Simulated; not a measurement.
## Run report: NbN, single-point calculation

System: NbN (P6₃/mmc, 4 atoms in the cell).
Method: DFT, PBE, all-electron LAPW, scalar-relativistic, no spin polarisation.

It belongs to a series of runs on one base structure; here: NiAs relaxed under pressure, LAPW. Figures and captions count atoms from 1; the log counts them from 0 in places.

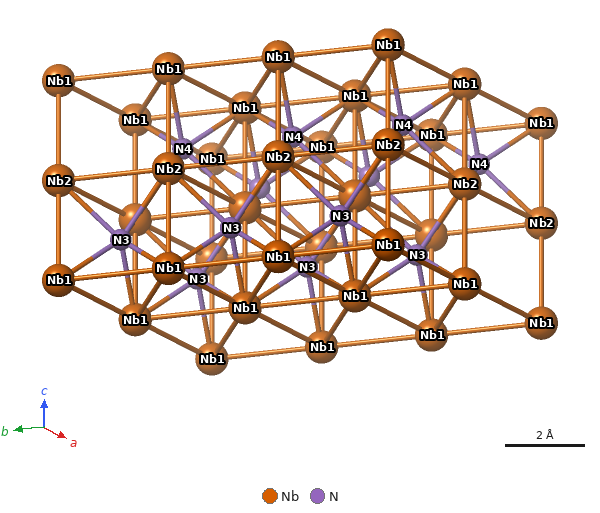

Figure 1. The input geometry (ball-and-stick view of the cell of the calculation, repeated 2 × 3 × 1, seen at an oblique angle; atoms are numbered from 1 in the order of the input). Near neighbours in the crystal (not all of them lie inside the picture): Nb has 6 N at 2.19 Å and 8 Nb at 2.86 to 2.88 Å; N has 6 Nb at 2.19 Å.

### The input
```yaml
crystal:
  lattice:
    - [2.8552111519, 0.0, 0.0]
    - [-1.4276055759, 2.4726853907, 0.0]
    - [0.0, 0.0, 5.7533822769]
  atoms:
    - { symbol: Nb, position: [0.0, 0.0, 0.0] }
    - { symbol: Nb, position: [0.0, 0.0, 0.5] }
    - { symbol: "N", position: [0.3333333333, 0.6666666667, 0.25] }
    - { symbol: "N", position: [0.6666666667, 0.3333333333, 0.75] }
kpoints:
  mp_grid: { grid: [11, 11, 6] }
scf:
  occupations: { method: fermi_dirac, width: 0.1 }
hamiltonian:
  xc: pbe
  pseudopotentials: { kind: all_electron, lapw: { basis_error: 0.0005 } }
output:
  forces: true
  stress: true
  eigenvalues: true
  populations: true
```

Command:
```bash
dft run input.yaml --threads 1 --pin off --max-ram 3584MiB --backend cpu --events-out ev --progress --plain --runs-dir out
```

### Log
```
Nb: projections on atomic orbitals take those of the free atom 1s2 2s2 2p6 3s2 3p6 3d10 4s2 4p6 4d4 5s1, of charge +0.00 (hamiltonian.pseudopotentials.projection_atoms)
N: projections on atomic orbitals take those of the free atom 1s2 2s2 2p3, of charge +0.00 (hamiltonian.pseudopotentials.projection_atoms)
LAPW: plane waves up to 9.469 Å⁻¹, error target 5.0e-4 eV per atom; small_component_spin mean_spin; N in spheres of 0.997 Å, 7 of its electrons in bands, Dirac shells []; Nb in spheres of 1.191 Å, 31 of its electrons in bands, Dirac shells [] (how accurate: hamiltonian.pseudopotentials.lapw.basis_error, Limitations)
Engine: dft, x86_64-unknown-linux-gnu
Pseudopotentials: kind: all_electron
Pseudopotential: Nb, LAPW, valence charge 31, lapw/all_electron/scalar/gaussian/Nb, Koelling and Harmon's equation, gaussian nucleus
Pseudopotential: N, LAPW, valence charge 7, lapw/all_electron/scalar/gaussian/N, Koelling and Harmon's equation, gaussian nucleus
Functional definition: PBE
  parameter kappa = 0.804
  parameter beta = 0.06672455060314922
  exchange = pbe_x(kappa = kappa, mu = beta*pi^2/3)
  correlation = pbe_c(beta = beta)
Crystal: 4 atoms, lattice volume = 40.619 Å³
Basis set: ecut = 341.6326569166986 eV, 623 PW (Γ), exchange–correlation at level 2
Bands: 46, of which v1, the nominal top of the filled ones, is band 38 counted from 1 (37 counted from 0)
Symmetry: 24 space group operations
Space group: P63/mmc (ITA 194), of the structure as read, at distance tolerance 3.4e-5 Å
k-points: 64 of 726
Non-local potential: Nb, projectors of the file, none
Non-local potential: N, projectors of the file, none
Initial density: superposition of atomic densities (chi_scale 0.1, normalization cell, long waves kept (reshape's long-wave potential 0.00 eV rms))
Initial wavefunctions: plane waves of lowest kinetic energy (no species holds an atomic orbital)
Functional: x = pbe(κ = 0.804, μ = 0.2195149727645171), c = pbe(β = 0.06672455060314922)
iter 1 solved again at ethr=1.72e-2 eV; its pass at ethr=1.00e-1 eV (dr2=1.30e1 eV) is discarded
SCF iter   1: F=—  HF=-210881.448687 eV  |F-HF|=—  |Δ(HF+E_count)|=         —  Δρ=1.62e-1  dr2=1.30e1  ethr=1.72e-2  ⟨swp⟩=2.0  Hψ=19552  notcnv=0
preconditioner: auto → Kerker (q_TF=auto, 3.029 Å⁻¹)  [metal: Δε(μ)=0.024 eV  Ē_g=20.532 eV  σ=0.100 eV  W_gap=0.06  n_scr=22 (ndim 8)  ℏωp=33.0 eV  f_vac=0.000  D(μ)=1.82/eV (n_scr^D=22)]
iter 2 solved again at ethr=2.36e-4 eV; its pass at ethr=1.72e-2 eV (dr2=1.79e-1 eV) is discarded
SCF iter   2: F=—  HF=-210875.709568 eV  |F-HF|=—  |Δ(HF+E_count)|=    5.74e0  Δρ=2.59e-2  dr2=1.78e-1  ethr=2.36e-4  ⟨swp⟩=2.0  Hψ=14652  notcnv=0
SCF iter   3: F=—  HF=-210875.555104 eV  |F-HF|=—  |Δ(HF+E_count)|=   1.54e-1  Δρ=4.01e-2  dr2=9.05e-1  ethr=2.35e-4  ⟨swp⟩=3.0  Hψ=9914  notcnv=0
SCF iter   4: F=—  HF=-210875.438574 eV  |F-HF|=—  |Δ(HF+E_count)|=         —  Δρ=7.35e-3  dr2=8.61e-3  ethr=2.35e-4  ⟨swp⟩=2.6  Hψ=9509  notcnv=0
the basis was enlarged: its passes take 606.2 KiB over the memory plan, 1 of 1 planned eigensolver slots
SCF iter   5: F=—  HF=-210875.431127 eV  |F-HF|=—  |Δ(HF+E_count)|=   7.45e-3  Δρ=2.85e-3  dr2=3.88e-3  ethr=1.13e-5  ⟨swp⟩=3.0  Hψ=9330  notcnv=0
SCF iter   6: F=—  HF=-210875.429091 eV  |F-HF|=—  |Δ(HF+E_count)|=   2.04e-3  Δρ=1.51e-3  dr2=1.43e-3  ethr=5.10e-6  ⟨swp⟩=2.0  Hψ=9021  notcnv=0
SCF iter   7: F=—  HF=-210875.428815 eV  |F-HF|=—  |Δ(HF+E_count)|=   2.76e-4  Δρ=3.82e-4  dr2=7.83e-5  ethr=1.88e-6  ⟨swp⟩=2.0  Hψ=9020  notcnv=0
SCF iter   8: F=—  HF=-210875.428803 eV  |F-HF|=—  |Δ(HF+E_count)|=   1.26e-5  Δρ=9.82e-5  dr2=4.42e-6  ethr=1.03e-7  ⟨swp⟩=2.0  Hψ=9020  notcnv=0
SCF iter   9: F=—  HF=-210875.428802 eV  |F-HF|=—  |Δ(HF+E_count)|=   7.06e-7  Δρ=3.45e-5  dr2=5.64e-7  ethr=5.81e-9  ⟨swp⟩=2.0  Hψ=9023  notcnv=0
SCF iter  10: F=-210875.428802 eV  HF=-210875.428802 eV  |F-HF|=9.06e-8  |Δ(HF+E_count)|=   1.50e-7  Δρ=9.88e-6  dr2=4.53e-8  ethr=7.42e-10  ⟨swp⟩=2.1  Hψ=9027  notcnv=0
SCF 1 converged in 10 iterations: F = -210875.428802 eV  dr2 = 4.53e-8
```

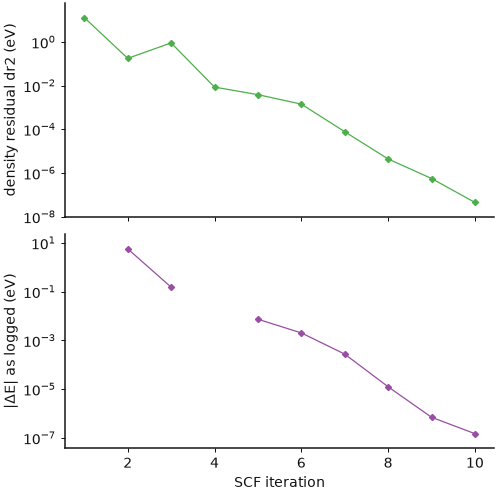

Figure 2. Convergence of the self-consistent field: density residual dr2 and size of the energy change against the SCF iteration. The residual comes down, with one marked jump up, by a factor of about 5, at step 3.

```
SCF converged after 10 iterations
Free energy (F): -210875.428802 eV
Harris-Foulkes:  -210875.428802 eV  (|F-HF|=9.06e-8)
Internal energy: -210875.389656 eV  (E = F + TS)
E sigma→0 (E₀):  -210875.409229 eV
Entropy (-TS):   -0.039146 eV (-9.787 meV/atom)
Fermi energy:    22.459103 eV
--- Per-component energies (eV) ---
  E_band       = -10248.861418
  E_kinetic    = 218076.472213
  E_xc         = -6860.693486
  E_electrostatic = -422091.168382  (all electrons and nuclei)
  E_smearing   = -0.039146  (= −TS)
  E_closure    = 0.000000  (closes the sum)
  E_atoms      = -210834.581276  (free atoms, spherical and without spin; not in F)
  Σ components = -210875.428802   (vs F -210875.428802, Δ=0.00e0)
  Basis errors (estimates in eV, not in F): energy 1.9e-4 per atom: plane waves 1.7e-4 (9.1e-5 summed), levels above the bands 7.4e-28, relativity 4.6e-8, radial functions 2.1e-5, core shells 3.6e-12; eigenvalues (radial functions only) 1.1e-6; not estimated: angular momenta, meshes, grids; target (lapw.basis_error) 5.0e-4; muffin-tin radii N 0.997 Å, Nb 1.191 Å
--- Forces (eV/Å), atoms counted from 1 ---
  atom   1  Nb     0.00000000    -0.00000000     0.00000000
  atom   2  Nb     0.00000000    -0.00000000     0.00000000
  atom   3  N      0.00000000    -0.00000000     0.00000000
  atom   4  N     -0.00000000     0.00000000     0.00000000
  max |Σ_I F_I| component: 9.25e-18 eV/Å
--- Stress (GPa, compression-positive) ---
       26.038716      -0.000000       0.000000
       -0.000000      26.038716       0.000000
        0.000000       0.000000      26.004080
  P = ⅓ Tr σ = 26.0272 GPa (260.272 kbar)
--- Band table (eV; the first three rows and the last of 64) ---
  k-point 0: bands = ["-412.9787", "-412.9787", "-354.6468", "-354.6468", "-320.8671", "-320.8671", "-320.8671", "-320.8671", "-320.8503", "-320.8503", "-170.4591", "-170.4591", "-170.4591", "-170.4591", "-170.4397", "-170.4397", "-170.4397", "-170.4397", "-170.4308", "-170.4308", "-32.9345", "-32.8173", "-9.8185", "-8.6178", "-8.3211", "-8.3211", "-8.2226", "-8.2226", "5.6186", "7.9635", "14.4848", "17.6658", "17.6658", "18.3473", "19.3940", "20.7660", "20.7660", "22.0554", "22.0554", "22.8347", "22.8347", "24.9630", "26.0245", "26.0245", "27.9004", "28.5198"]
  k-point 1: bands = ["-412.9787", "-412.9787", "-354.6468", "-354.6468", "-320.8671", "-320.8671", "-320.8671", "-320.8671", "-320.8503", "-320.8503", "-170.4591", "-170.4591", "-170.4591", "-170.4591", "-170.4397", "-170.4397", "-170.4397", "-170.4397", "-170.4308", "-170.4308", "-32.9267", "-32.8253", "-9.7448", "-8.7062", "-8.3146", "-8.3146", "-8.2293", "-8.2293", "5.7618", "7.7774", "14.7259", "17.7813", "17.7813", "17.9216", "19.8228", "20.2170", "20.2170", "22.5851", "22.5851", "22.9153", "22.9153", "24.4184", "25.9850", "25.9850", "28.1529", "28.2419"]
  k-point 2: bands = ["-412.9787", "-412.9787", "-354.6468", "-354.6468", "-320.8671", "-320.8671", "-320.8671", "-320.8671", "-320.8503", "-320.8503", "-170.4591", "-170.4591", "-170.4591", "-170.4591", "-170.4397", "-170.4397", "-170.4397", "-170.4397", "-170.4308", "-170.4308", "-32.9055", "-32.8469", "-9.5392", "-8.9410", "-8.2967", "-8.2967", "-8.2475", "-8.2475", "6.1567", "7.3042", "15.3610", "17.1182", "18.1219", "18.1219", "19.3933", "19.3933", "20.7000", "23.1230", "23.1230", "23.1987", "23.2033", "23.2033", "26.0872", "26.0872", "27.5264", "27.5264"]
  k-point 63: bands = ["-412.9787", "-412.9787", "-354.6468", "-354.6468", "-320.8671", "-320.8671", "-320.8671", "-320.8671", "-320.8503", "-320.8503", "-170.4591", "-170.4591", "-170.4591", "-170.4591", "-170.4397", "-170.4397", "-170.4397", "-170.4397", "-170.4308", "-170.4308", "-32.6171", "-32.6171", "-9.4687", "-9.4687", "-9.1714", "-9.1714", "-8.8378", "-8.8378", "7.5549", "7.5549", "15.3793", "15.3793", "16.9566", "16.9566", "17.7334", "17.7334", "22.0006", "22.0006", "24.9788", "24.9788", "25.7900", "25.7900", "26.4424", "26.4424", "30.5782", "30.5782"]
--- Löwdin populations: 4 sites ---
  site symbol       q [e]
     0     Nb     40.3201
     1     Nb     40.3201
     2      N      7.6251
     3      N      7.6251
  spilling = 0.001141 (of n_electrons = 96.000000)
```

### File populations.tsv
```
# site	symbol	l	j	q
# orbitals = lowdin
# n_electrons = 96.000000
# spilling = 0.001141
# projection_atom_Nb: 1s2 2s2 2p6 3s2 3p6 3d10 4s2 4p6 4d4 5s1
# projection_atom_N: 1s2 2s2 2p3
0	Nb	0_1S	-	1.999994
0	Nb	0_2S	-	1.999748
0	Nb	0_3S	-	1.995574
0	Nb	0_4S	-	1.921755
0	Nb	0_5S	-	0.428987
0	Nb	1_2P	-	5.999999
0	Nb	1_3P	-	5.999837
0	Nb	1_4P	-	5.979483
0	Nb	2_3D	-	9.999945
0	Nb	2_4D	-	3.994769
1	Nb	0_1S	-	1.999994
1	Nb	0_2S	-	1.999748
1	Nb	0_3S	-	1.995574
1	Nb	0_4S	-	1.921755
1	Nb	0_5S	-	0.428987
1	Nb	1_2P	-	5.999999
1	Nb	1_3P	-	5.999837
1	Nb	1_4P	-	5.979483
1	Nb	2_3D	-	9.999945
1	Nb	2_4D	-	3.994769
2	N	0_1S	-	1.995772
2	N	0_2S	-	1.483694
2	N	1_2P	-	4.145658
3	N	0_1S	-	1.995772
3	N	0_2S	-	1.483694
3	N	1_2P	-	4.145658
```

### Key numbers

- outcome: converged
- space group (tolerance 0.01 Å): P6₃/mmc (194)
- electrons in bands (core shells apart): 76
- free energy: −210875.4288 eV
- Fermi energy: 22.459 eV
- pressure: 26.03 GPa
- largest force (length of the vector): under 0.001 eV/Å
- hardware: 1 thread of Intel Xeon (Sapphire Rapids), 64 GiB of memory available, shared host
- wall time: 40 s
- peak memory: 0.6 GiB

The cell is under a pressure of 26 GPa at this level, so it is not at its equilibrium volume.
